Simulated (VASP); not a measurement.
# BaWO4: structure and properties in VASP, part 2 of 7

How well does PBEsol reproduce what experiment finds for BaWO4? The cell is relaxed first, and properties follow on it. The start is a computed cell from the Materials Project.

VASP 6.6.1, plane waves and PAW; the level of theory is named at each step.

So far, gap on the k-mesh (eV): step 2 (full relaxation (PBEsol)) 4.58. The relaxed cell has a = 5.628, c = 12.646 Å (conventional setting).

## Step 3: Second relaxation

Level of this step: PBEsol; plane waves and PAW (Ba_sv, W, O) (VASP).

The basis stayed that of the start cell while the cell moved. A rerun from the cell reached resets it; the error of the finite cutoff stays.

The input, INCAR:

```
SYSTEM = BaWO4
PREC = Accurate
ENCUT = 520
EDIFF = 1E-06
NELM = 100
ISMEAR = 0
SIGMA = 0.05
LREAL = .FALSE.
ALGO = Normal
GGA = PS
NBANDS = 52
LASPH = .TRUE.
LORBIT = 11
LWAVE = .FALSE.
LCHARG = .FALSE.
KPAR = 8
IBRION = 2
NSW = 60
ISIF = 3
EDIFFG = -0.01
```

The input, POSCAR:

```
BaWO4
1.0
   -5.6283776970     -0.0000000909      0.0000000000
   -0.0000000909      5.6283776970      0.0000000000
    2.8141888940     -2.8141888030     -6.3229799096
Ba W O
2 2 8
Direct
    0.2500000000      0.7500000000      0.5000000000
    0.5000000000      0.5000000000      0.0000000000
    0.7500000000      0.2500000000      0.5000000000
    0.0000000000      0.0000000000      0.0000000000
    0.9513099671      0.3109390411      0.1587866994
    0.2074767323      0.8478476584      0.1587866994
    0.5425232677      0.4021523416      0.3412133006
    0.5978476584      0.2013099671      0.6587866994
    0.1521523416      0.0486900329      0.8412133006
    0.6890609589      0.7925232677      0.8412133006
    0.0609390411      0.4574767323      0.6587866994
    0.7986900329      0.9390609589      0.3412133006
```

The input, KPOINTS:

```
Automatic mesh
0
Gamma
5 5 5
0 0 0
```

PAW data sets: Ba_sv, W and O (PBE family, release 64).

Launch:

```bash
$ mpirun -np 8 vasp_std
```

Output:

```text
[banner, memory and clock lines left out]
running    8 mpi-ranks, on    1 nodes
 distrk:  each k-point on    1 cores,    8 groups
 distr:  one band on    1 cores,    1 groups

 POSCAR found type information on POSCAR BaW O
 POSCAR found :  3 types and      12 ions
 [... a notice as in an earlier step ...]

 [... a notice as in an earlier step ...]

 LDA part: xc-table for (Slater+PW92), standard interpolation
 POSCAR, INCAR and KPOINTS ok, starting setup
 FFT: planning ... GRIDC
 FFT: planning ... GRID_SOFT
 FFT: planning ... GRID
 WAVECAR not read
 entering main loop
       N       E                     dE             d eps       ncg     rms          rms(c)
DAV:   1     0.538870029555E+03    0.53887E+03   -0.40545E+04  2216   0.142E+03
DAV:   2    -0.809024410260E+02   -0.61977E+03   -0.59704E+03  2996   0.335E+02
DAV:   3    -0.124735786804E+03   -0.43833E+02   -0.43522E+02  2644   0.957E+01
DAV:   4    -0.125990183626E+03   -0.12544E+01   -0.12518E+01  3352   0.155E+01
DAV:   5    -0.126007030081E+03   -0.16846E-01   -0.16837E-01  2808   0.165E+00    0.802E+01
DAV:   6    -0.106325323079E+03    0.19682E+02   -0.12403E+02  2912   0.425E+01    0.208E+01
DAV:   7    -0.105608077386E+03    0.71725E+00   -0.23640E+01  2856   0.209E+01    0.263E+01
DAV:   8    -0.105146736003E+03    0.46134E+00   -0.28714E+00  3008   0.856E+00    0.102E+01
DAV:   9    -0.105002705300E+03    0.14403E+00   -0.42188E-01  2868   0.326E+00    0.630E-01
DAV:  10    -0.105003291926E+03   -0.58663E-03   -0.26882E-02  2928   0.615E-01    0.701E-01
DAV:  11    -0.105001235368E+03    0.20566E-02   -0.11194E-02  2656   0.488E-01    0.296E-01
DAV:  12    -0.105001643709E+03   -0.40834E-03   -0.13376E-03  2744   0.166E-01    0.307E-02
DAV:  13    -0.105001666522E+03   -0.22814E-04   -0.96831E-05  2752   0.517E-02    0.840E-02
DAV:  14    -0.105001671247E+03   -0.47248E-05   -0.23971E-05  2928   0.234E-02    0.487E-02
DAV:  15    -0.105001671620E+03   -0.37242E-06   -0.54243E-06  2536   0.111E-02
   1 F= -.10500167E+03 E0= -.10500167E+03  d E =-.105002E+03
 curvature:   0.00 expect dE= 0.000E+00 dE for cont linesearch  0.000E+00
 trial: gam= 0.00000 g(F)=  0.874E-05 g(S)=  0.520E-04 ort = 0.000E+00 (trialstep = 0.100E+01)
 search vector abs. value=  0.607E-04
 reached required accuracy - stopping structural energy minimisation
```

The job ended after 25 s (8 MPI ranks of Intel Xeon 6975P-C (Granite Rapids), shared host; peak memory 3.5 GiB; 3.2 min of CPU time).

OUTCAR, selected parts (step 3):

```text
  LATTYP: Found a body centered tetragonal cell.
 ALAT       =     5.6283776970
 C/A-ratio  =     2.2468214644

 Found     21 irreducible k-points:

   ENCUT  =  520.0 eV  38.22 Ry    6.18 a.u.  10.47 10.47 13.89*2*pi/ulx,y,z

   NELECT =      80.0000    total number of electrons

 E-fermi :   0.3190

 k-point     1 :       0.0000    0.0000    0.0000
  band No.  band energies     occupation
    ...
     36      -0.4204      2.00000
     37      -0.4204      2.00000
     38      -0.1948      2.00000
     39       0.0671      2.00000
     40       0.0671      2.00000
     41       4.6671      0.00000
     42       4.8812      0.00000
     43       5.1126      0.00000
     44       5.2277      0.00000
     45       5.4677      0.00000
    ...

 k-point     2 :       0.2000    0.0000   -0.0000
  band No.  band energies     occupation
    ...
     36      -0.5020      2.00000
     37      -0.4232      2.00000
     38      -0.2080      2.00000
     39      -0.0344      2.00000
     40       0.0207      2.00000
     41       4.7571      0.00000
     42       4.9082      0.00000
     43       5.0881      0.00000
     44       5.2336      0.00000
     45       5.8678      0.00000
    ...

  Total        0.0769228      0.0769228      0.0330066     -0.0000002     -0.0000000     -0.0000000
  in kB        0.6152865      0.6152865      0.2640119     -0.0000015     -0.0000000     -0.0000000
  external PRESSURE =       0.4981950 kB  Pullay stress =       0.0000000 kB

  energy-cutoff  :      520.00
  volume of cell :      200.30
      direct lattice vectors                 reciprocal lattice vectors
    -5.628377697 -0.000000091  0.000000000    -0.177671090 -0.000000003 -0.079076639
    -0.000000091  5.628377697  0.000000000    -0.000000003  0.177671090 -0.079076639
     2.814188894 -2.814188803 -6.322979910     0.000000000  0.000000000 -0.158153278

 POSITION                                       TOTAL-FORCE (eV/Angst)
 -----------------------------------------------------------------------------------
     -0.00000      2.81419     -3.16149         0.000000     -0.000000      0.000000
     -2.81419      2.81419      0.00000         0.000000     -0.000000      0.000000
     -2.81419     -0.00000     -3.16149         0.000000     -0.000000      0.000000
      0.00000      0.00000      0.00000         0.000000     -0.000000      0.000000
     -4.90748      1.30323     -1.00401         0.001739      0.002759     -0.003464
     -0.72090      4.32515     -1.00401        -0.001739     -0.002759     -0.003464
     -2.09329      1.30323     -2.15748         0.001739      0.002759      0.003464
     -1.51096     -0.72090     -4.16550         0.002759     -0.001739     -0.003464
      1.51096     -2.09329     -5.31897        -0.002759      0.001739      0.003464
     -1.51096      2.09329     -5.31897         0.002759     -0.001739      0.003464
      1.51096      0.72090     -4.16550        -0.002759      0.001739     -0.003464
     -3.53509      4.32515     -2.15748        -0.001739     -0.002759      0.003464
 -----------------------------------------------------------------------------------
    total drift:                               -0.000000      0.000000      0.000000

  FREE ENERGIE OF THE ION-ELECTRON SYSTEM (eV)
  ---------------------------------------------------
  free  energy   TOTEN  =      -105.0016716196 eV

  energy  without entropy=     -105.0016716196  energy(sigma->0) =     -105.00167162

 total charge
# of ion       s       p       d       tot
------------------------------------------
    1        1.995   5.630   0.244   7.868
    2        1.995   5.630   0.244   7.868
    3        0.789   1.002   4.578   6.369
    4        0.789   1.002   4.578   6.369
    5        1.571   3.432   0.000   5.004
    6        1.571   3.432   0.000   5.004
    7        1.571   3.432   0.000   5.004
    8        1.571   3.432   0.000   5.004
    9        1.571   3.432   0.000   5.004
   10        1.571   3.432   0.000   5.004
   11        1.571   3.432   0.000   5.004
   12        1.571   3.432   0.000   5.004
--------------------------------------------------
tot         18.138  40.723   9.643  68.504

[... 5 parts as in an earlier step ...]

[... 7 further parts left out ...]
```

CONTCAR:

```
BaWO4
   1.00000000000000
    -5.6283776970000003   -0.0000000909000000    0.0000000000000000
    -0.0000000909000000    5.6283776970000003    0.0000000000000000
     2.8141888939999999   -2.8141888030000000   -6.3229799095999999
  Ba              W               O
     2     2     8
Direct
     0.2500000000000000    0.7500000000000000    0.5000000000000000
     0.5000000000000000    0.5000000000000000    0.0000000000000000
     0.7500000000000000    0.2500000000000000    0.5000000000000000
     0.0000000000000000    0.0000000000000000    0.0000000000000000
     0.9513099671000020    0.3109390410999993    0.1587866993999967
     0.2074767323000017    0.8478476583999992    0.1587866993999967
     0.5425232676999983    0.4021523416000008    0.3412133006000033
     0.5978476583999992    0.2013099671000020    0.6587866993999967
     0.1521523416000008    0.0486900328999980    0.8412133006000033
     0.6890609589000007    0.7925232676999983    0.8412133006000033
     0.0609390410999993    0.4574767323000017    0.6587866993999967
     0.7986900328999980    0.9390609589000007    0.3412133006000033
```

Little changed from the start: no atom moved by 0.005 Å and no cell edge by 0.1 %.

This step gave:

```yaml
free_energy_toten: -105.0017 eV
fermi_energy: 0.319 eV
pressure: 0.04982 GPa
scf_cycles_over_all_ionic_steps: 15
```

It ends with a largest force of 0.005 eV/Å and a pressure of 0.05 GPa. The volume moved by under 0.01 %: the run met its threshold at the first step.

## Step 4: Single point with fields (PBEsol)

The relaxed cell gets a fresh self-consistent run, on a basis set for its own volume, to fix the density and to check the remaining stress.

INCAR, as its differences from that of step 3:

```diff
@@ -14,7 +14,5 @@
 LWAVE = .FALSE.
-LCHARG = .FALSE.
-KPAR = 8
-IBRION = 2
-NSW = 60
-ISIF = 3
-EDIFFG = -0.01
+LCHARG = .TRUE.
+ISIF = 2
+LELF = .TRUE.
+LVHAR = .TRUE.
```

POSCAR is that of step 3.

KPOINTS is that of step 3.

Launch:

```bash
$ mpirun -np 8 vasp_std
```

Output:

```text
[banner, memory and clock lines left out]
running    8 mpi-ranks, on    1 nodes
 distrk:  each k-point on    8 cores,    1 groups
 distr:  one band on    1 cores,    8 groups

 POSCAR found type information on POSCAR BaW O
 POSCAR found :  3 types and      12 ions
 [... a notice as in an earlier step ...]

 [... a notice as in an earlier step ...]

 LDA part: xc-table for (Slater+PW92), standard interpolation
|                                                                             |
|           W    W    AA    RRRRR   N    N  II  N    N   GGGG   !!!           |
|           W    W   A  A   R    R  NN   N  II  NN   N  G    G  !!!           |
|           W    W  A    A  R    R  N N  N  II  N N  N  G       !!!           |
|           W WW W  AAAAAA  RRRRR   N  N N  II  N  N N  G  GGG   !            |
|           WW  WW  A    A  R   R   N   NN  II  N   NN  G    G                |
|           W    W  A    A  R    R  N    N  II  N    N   GGGG   !!!           |
|                                                                             |
|     The number of bands has been changed from the values supplied in        |
|     The orbitals not found in the WAVECAR file will be initialized with     |
|     random numbers, which is usually adequate. For correlated               |
|     calculations, however, you should redo the groundstate calculation.     |
|     I found NBANDS = 52. Now, NBANDS = 56.                                  |
|                                                                             |

 POSCAR, INCAR and KPOINTS ok, starting setup
 FFT: planning ... GRIDC
 FFT: planning ... GRID_SOFT
 FFT: planning ... GRID
 WAVECAR not read
 entering main loop
       N       E                     dE             d eps       ncg     rms          rms(c)
DAV:   1     0.514073903279E+03    0.51407E+03   -0.40077E+04  2400   0.132E+03
DAV:   2    -0.847658506325E+02   -0.59884E+03   -0.57310E+03  3256   0.316E+02
DAV:   3    -0.125005963162E+03   -0.40240E+02   -0.39927E+02  2920   0.863E+01
DAV:   4    -0.125996659131E+03   -0.99070E+00   -0.98885E+00  3632   0.129E+01
DAV:   5    -0.126007181412E+03   -0.10522E-01   -0.10519E-01  2896   0.131E+00    0.802E+01
DAV:   6    -0.106417869224E+03    0.19589E+02   -0.99635E+01  3216   0.395E+01    0.197E+01
DAV:   7    -0.105585504793E+03    0.83236E+00   -0.19464E+01  3120   0.193E+01    0.271E+01
DAV:   8    -0.105203555619E+03    0.38195E+00   -0.22030E+00  3304   0.825E+00    0.126E+01
DAV:   9    -0.105004458028E+03    0.19910E+00   -0.32881E-01  3128   0.326E+00    0.660E-01
DAV:  10    -0.105002987100E+03    0.14709E-02   -0.33371E-02  3216   0.637E-01    0.785E-01
DAV:  11    -0.105001437793E+03    0.15493E-02   -0.78182E-03  2928   0.408E-01    0.328E-01
DAV:  12    -0.105001645909E+03   -0.20812E-03   -0.11092E-03  2856   0.160E-01    0.850E-02
DAV:  13    -0.105001667871E+03   -0.21963E-04   -0.92023E-05  3200   0.416E-02    0.962E-02
DAV:  14    -0.105001671728E+03   -0.38564E-05   -0.75863E-06  2968   0.132E-02    0.271E-02
DAV:  15    -0.105001671612E+03    0.11611E-06   -0.10593E-06  1912   0.556E-03
   1 F= -.10500167E+03 E0= -.10500167E+03  d E =-.146868E-18
```

Run time: 19 s. Hardware: 8 MPI ranks; peak memory 1.6 GiB; 2.5 min of CPU time.

From OUTCAR (step 4):

```text
 Found     21 irreducible k-points:

   k-points           NKPTS =     21   k-points in BZ     NKDIM =     21   number of bands    NBANDS=     56

   NELECT =      80.0000    total number of electrons

 E-fermi :   0.3656

 k-point     1 :       0.0000    0.0000    0.0000
  band No.  band energies     occupation
    ...
     36      -0.4206      2.00000
     37      -0.4206      2.00000
     38      -0.1950      2.00000
     39       0.0670      2.00000
     40       0.0670      2.00000
     41       4.6668      0.00000
     42       4.8810      0.00000
     43       5.1124      0.00000
     44       5.2275      0.00000
     45       5.4676      0.00000
    ...

 k-point     2 :       0.2000    0.0000   -0.0000
  band No.  band energies     occupation
    ...
     36      -0.5022      2.00000
     37      -0.4234      2.00000
     38      -0.2082      2.00000
     39      -0.0346      2.00000
     40       0.0205      2.00000
     41       4.7568      0.00000
     42       4.9079      0.00000
     43       5.0878      0.00000
     44       5.2334      0.00000
     45       5.8678      0.00000
    ...

  Total        0.0833437      0.0833437      0.0397346     -0.0000002     -0.0000000     -0.0000000
  in kB        0.6666459      0.6666459      0.3178275     -0.0000015     -0.0000000     -0.0000000
  external PRESSURE =       0.5503731 kB  Pullay stress =       0.0000000 kB

 POSITION                                       TOTAL-FORCE (eV/Angst)
 -----------------------------------------------------------------------------------
     -0.00000      2.81419     -3.16149         0.000000     -0.000000      0.000000
     -2.81419      2.81419      0.00000         0.000000     -0.000000      0.000000
     -2.81419     -0.00000     -3.16149         0.000000     -0.000000      0.000000
      0.00000      0.00000      0.00000         0.000000     -0.000000      0.000000
     -4.90748      1.30323     -1.00401         0.001439      0.001810     -0.003067
     -0.72090      4.32515     -1.00401        -0.001439     -0.001810     -0.003067
     -2.09329      1.30323     -2.15748         0.001439      0.001810      0.003067
     -1.51096     -0.72090     -4.16550         0.001810     -0.001439     -0.003067
      1.51096     -2.09329     -5.31897        -0.001810      0.001439      0.003067
     -1.51096      2.09329     -5.31897         0.001810     -0.001439      0.003067
      1.51096      0.72090     -4.16550        -0.001810      0.001439     -0.003067
     -3.53509      4.32515     -2.15748        -0.001439     -0.001810      0.003067
 -----------------------------------------------------------------------------------
    total drift:                               -0.000000      0.000000      0.000000

  FREE ENERGIE OF THE ION-ELECTRON SYSTEM (eV)
  ---------------------------------------------------
  free  energy   TOTEN  =      -105.0016716115 eV

  energy  without entropy=     -105.0016716115  energy(sigma->0) =     -105.00167161

[... 9 parts as in an earlier step ...]

[... 5 further parts left out ...]
```

This step gave:

```
SCF cycles                     : 15
bands                          : 56
Fermi energy                   : 0.3656 eV
pressure                       : 0.05504 GPa
least direct gap on the k-mesh : 4.600 eV
```

Valence electrons inside each PAW sphere by angular momentum. Sphere charges, by row:

```csv
atom,s (e),p (e),d (e),tot (e)
Ba1,1.995,5.63,0.244,7.868
Ba2,1.995,5.63,0.244,7.868
W3,0.789,1.002,4.578,6.369
W4,0.789,1.002,4.578,6.369
O5,1.571,3.432,0,5.004
O6,1.571,3.432,0,5.004
O7,1.571,3.432,0,5.004
O8,1.571,3.432,0,5.004
O9,1.571,3.432,0,5.004
O10,1.571,3.432,0,5.004
O11,1.571,3.432,0,5.004
O12,1.571,3.432,0,5.004
```

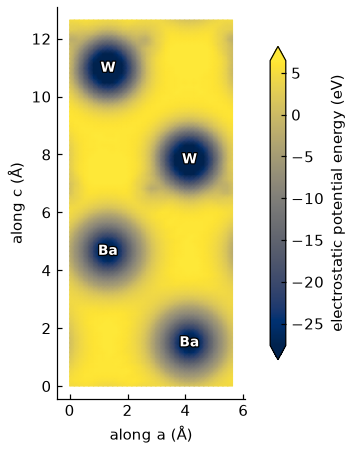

Electrostatic potential energy in the ac plane of the conventional cell at fractional y = 0.500, with atoms of Ba and W within 0.2 Å of it. With pseudopotentials it is smooth inside the atoms' cores, unlike the true potential. The map starts off the cell's origin, so that atoms lie inside it.

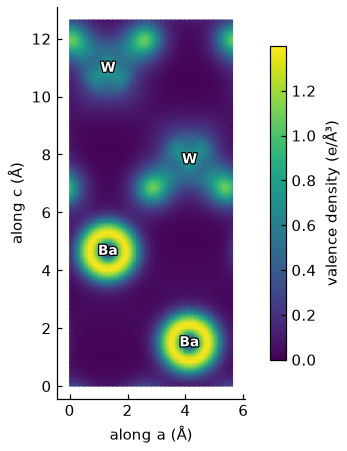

Valence density in the ac plane of the conventional cell at fractional y = 0.500, with atoms of Ba and W within 0.2 Å of it. It is the smooth field of the valence electrons, not physical close to the nuclei. The map starts off the cell's origin, so that atoms lie inside it.

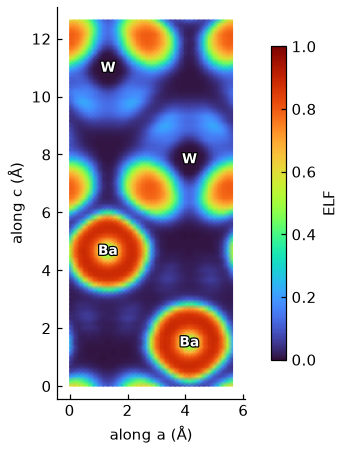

ELF in the ac plane of the conventional cell at fractional y = 0.500, with atoms of Ba and W within 0.2 Å of it. It is the smooth field of the valence electrons, not physical close to the nuclei. The map starts off the cell's origin, so that atoms lie inside it.

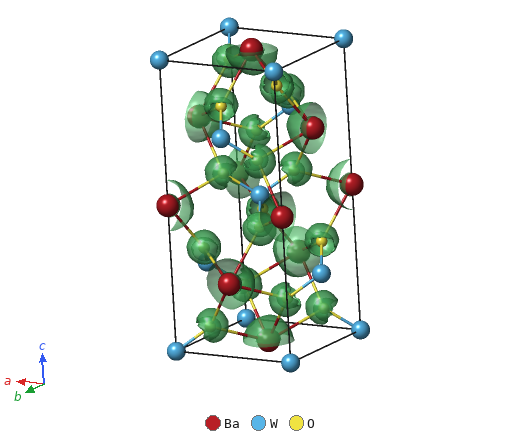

Surface of ELF = 0.81. Bonds to atoms that aren't drawn are left out.

In this run the pressure is 0.06 GPa, small enough to go on.

(Part 2 of 7 ends here.)

[Lines on the potential files, build, host, timing and source positions are cut from VASP's logs without a mark.]

[Logs are printed without paths, hosts, clocks, repeated set-up lines and the standing remarks that a program may print on its own settings, such as how far it seeks lower states.]

[Hosts, paths, dates, database ids (printed as entryN), source tags and the programs' standing remarks are cut or masked in the printed files.]

[A measured line is paired with the nearest computed mode of its activity, which favours agreement.]

[In band tables of VASP the shares of atoms and orbitals are scaled to a sum of 1 inside the atoms' spheres.]
